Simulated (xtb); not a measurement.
**ZrSiNH4Cl3 ((Cl)3Zr-NH-SiH3): GFN2-xTB**

We compute a structure relaxation of ZrSiNH4Cl3 ((Cl)3Zr-NH-SiH3). 

Program for the calculation: xtb 6.7.1.

## Step 1: Starting point

ZrSiNH4Cl3 has 10 atoms, charge 0, and is taken as a singlet. All atoms were displaced at random from a relaxed shape. The run starts from this shape.

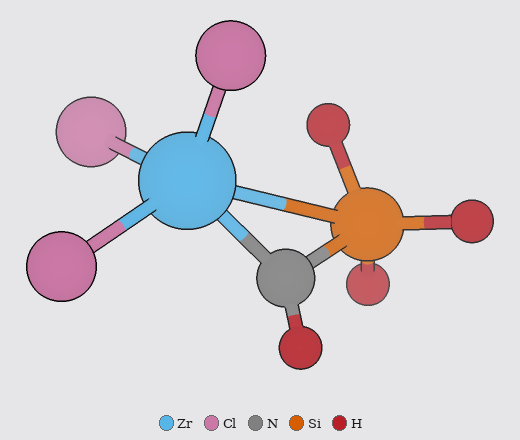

Viewed from a chosen angle; zirconium blue, chlorine pink, nitrogen grey, silicon orange, hydrogen red.

## Step 2: A structure relaxation at GFN2-xTB

Contents of .CHRG:

```
0
```

Contents of .UHF:

```
0
```

Contents of input.inp:

```
$opt
   hessian=lindh-d2
$end
```

Contents of geom.xyz:

```xyz
10
Cl3H4NSiZr
Zr     0.910660     0.553140     0.891210
Cl     2.811560    -0.468730    -0.021020
Cl     1.772110     2.887700     1.299060
Cl     0.527620    -0.266680     2.799150
N     -0.539770     0.666430    -0.434620
Si    -1.032410    -0.981090    -0.918870
H     -1.049000     1.398620    -0.883670
H     -0.925740    -1.100220    -2.365890
H     -0.153170    -1.777430    -0.064840
H     -2.510000    -1.205210    -0.473640
```

Command:

```bash
xtb geom.xyz -o tight -I input.inp --gfn 2 --parallel 1 > run.log 2> xtb.err
```

What it wrote:

```text
* xtb version 6.7.1
[...]
          :  # basis functions                  58          :
[...]
          :  # electrons                        38          :
[...]
          :  Hamiltonian                  GFN2-xTB          :
[...]
          :  net charge                          0          :
          :  unpaired electrons                  0          :
[...]
   *** convergence criteria satisfied after 16 iterations ***
[...]
   *** GEOMETRY OPTIMIZATION CONVERGED AFTER 13 ITERATIONS ***
[...]
   *** convergence criteria satisfied after 3 iterations ***
[...]
         ::                     SUMMARY                     ::
         :::::::::::::::::::::::::::::::::::::::::::::::::::::
         :: total energy             -22.214827193030 Eh    ::
         :: gradient norm              0.000184967930 Eh/a0 ::
         :: HOMO-LUMO gap              2.492976885129 eV    ::
         ::.................................................::
         :: SCC energy               -22.312868531781 Eh    ::
         :: -> isotropic ES            0.076235968011 Eh    ::
         :: -> anisotropic ES          0.000675290040 Eh    ::
         :: -> anisotropic XC          0.000294970935 Eh    ::
         :: -> dispersion             -0.009456205397 Eh    ::
         :: repulsion energy           0.098041338751 Eh    ::
         :: add. restraining           0.000000000000 Eh    ::
         :: total charge               0.000000000000 e     ::
         :::::::::::::::::::::::::::::::::::::::::::::::::::::
[...]
        19        2.0000           -0.4076120             -11.0917 (HOMO)
        20                         -0.3159968              -8.5987 (LUMO)
[...]
     #   Z          covCN         q      C6AA      α(0)
     1  40 Zr       3.576     1.149   100.204    24.087
     2  17 Cl       0.735    -0.362   110.596    16.086
     3  17 Cl       0.735    -0.343   109.946    16.039
     4  17 Cl       0.735    -0.363   110.633    16.089
     5   7 N        2.429    -0.538    34.650     8.741
     6  14 Si       4.159     0.477    97.226    18.854
     7   1 H        0.871     0.182     1.201     1.716
     8   1 H        0.915    -0.065     4.494     3.316
     9   1 H        0.903    -0.070     4.622     3.364
    10   1 H        0.915    -0.066     4.506     3.320
[...]
     #   Z sym  total        # sym  WBO       # sym  WBO       # sym  WBO
 ---------------------------------------------------------------------------
     1  40 Zr   4.323 --     3 Cl   1.016     2 Cl   0.985     4 Cl   0.983
                             5 N    0.946     6 Si   0.240
     2  17 Cl   1.122 --     1 Zr   0.985
     3  17 Cl   1.155 --     1 Zr   1.016
     4  17 Cl   1.120 --     1 Zr   0.983
     5   7 N    3.200 --     6 Si   1.118     1 Zr   0.946     7 H    0.891
     6  14 Si   3.888 --     5 N    1.118    10 H    0.865     8 H    0.863
                             9 H    0.751     1 Zr   0.240
     7   1 H    0.967 --     5 N    0.891
     8   1 H    0.993 --     6 Si   0.863
     9   1 H    0.995 --     6 Si   0.751
    10   1 H    0.993 --     6 Si   0.865
 ---------------------------------------------------------------------------
[...]
molecular dipole:
                 x           y           z       tot (Debye)
 q only:       -1.601      -0.362      -1.313
   full:       -1.255       0.106      -1.033       4.139
molecular quadrupole (traceless):
[...]
          | TOTAL ENERGY              -22.214827193030 Eh   |
          | GRADIENT NORM               0.000184967930 Eh/α |
          | HOMO-LUMO GAP               2.492976885129 eV   |
           -------------------------------------------------
[...]
```

Standard error:

```text
normal termination of xtb
```

Wall time 0.34 s (1 thread of Intel Xeon at 2.50GHz (Skylake/Cascade Lake), shared host).

Steps, from the record of the run:

```
step  energy from the first frame kept (eV)
   0                                 0.0000
   1                                -0.5291
   2                                -0.5423
   3                                -0.6484
   4                                -0.6548
   5                                -0.6771
   6                                -0.6779
   7                                -0.6785
   8                                -0.6786
   9                                -0.6787
  10                                -0.6787
  11                                -0.6788
  12                                -0.6788
```

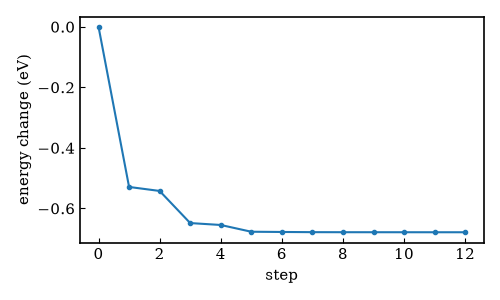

Energy along the run.

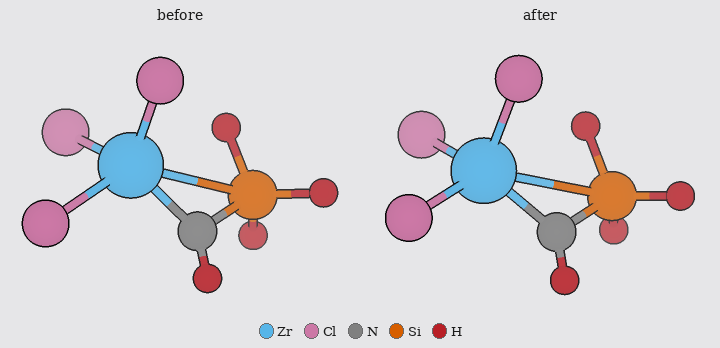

Before and after, at one scale.

After the run. Bond lengths: Zr1–Cl2 2.273 Å, Zr1–Cl3 2.277 Å, Zr1–Cl4 2.274 Å, Zr1–N5 1.994 Å, N5–Si6 1.725 Å, N5–H7 1.022 Å, Si6–H8 1.475 Å, Si6–H9 1.515 Å, Si6–H10 1.475 Å. Some angles: Cl2–Zr1–Cl3 104.0°, Cl2–Zr1–Cl4 106.7°, Cl2–Zr1–N5 113.6°, Cl3–Zr1–Cl4 104.2°, Cl3–Zr1–N5 113.3°, Cl4–Zr1–N5 114.1°, Zr1–N5–Si6 112.7°, Zr1–N5–H7 129.9°, Si6–N5–H7 117.3°, N5–Si6–H8 112.6°.

## Step 3: Results

Level: GFN2-xTB.

```
                      quantity          value
       total energy at the end   -22.21483 Eh
                 dipole moment         4.14 D
                   HOMO energy      -11.09 eV
                   LUMO energy       -8.60 eV
                 HOMO–LUMO gap        2.49 eV
             dispersion energy  -24.83 kJ/mol
mean polarisability (D4 model)    111.6 bohr³
```

At the final geometry: Bond lengths: Zr1–Cl2 2.273 Å, Zr1–Cl3 2.277 Å, Zr1–Cl4 2.274 Å, Zr1–N5 1.994 Å, N5–Si6 1.725 Å, N5–H7 1.022 Å, Si6–H8 1.475 Å, Si6–H9 1.515 Å, Si6–H10 1.475 Å. Some angles: Cl2–Zr1–Cl3 104.0°, Cl2–Zr1–Cl4 106.7°, Cl2–Zr1–N5 113.6°, Cl3–Zr1–Cl4 104.2°, Cl3–Zr1–N5 113.3°, Cl4–Zr1–N5 114.1°, Zr1–N5–Si6 112.7°, Zr1–N5–H7 129.9°, Si6–N5–H7 117.3°, N5–Si6–H8 112.6°. The optimisation took 13 steps and changed the energy by -0.679 eV. Mulliken charges run from -0.54 on N5 to +1.15 on Zr1.
